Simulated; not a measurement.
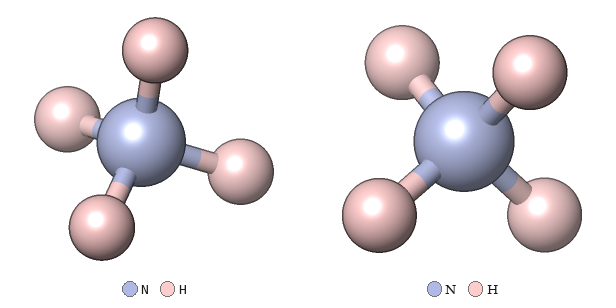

The picture comes from a calculation with the program.

Two views of one molecule.

The species has charge +1 and is a spin singlet.

> What is the molecular formula?

NH₄⁺, 5 atoms: 1 nitrogen and 4 hydrogen.

> Give the symmetry (Schoenflies symbol).

Td.

Run time: the PBE0-D4/def2-TZVP relaxation behind this (5 atoms in its input) took 1.4 s of wall time on 2 threads of AMD EPYC 7R13. The host was shared with other jobs. The program was a development build.
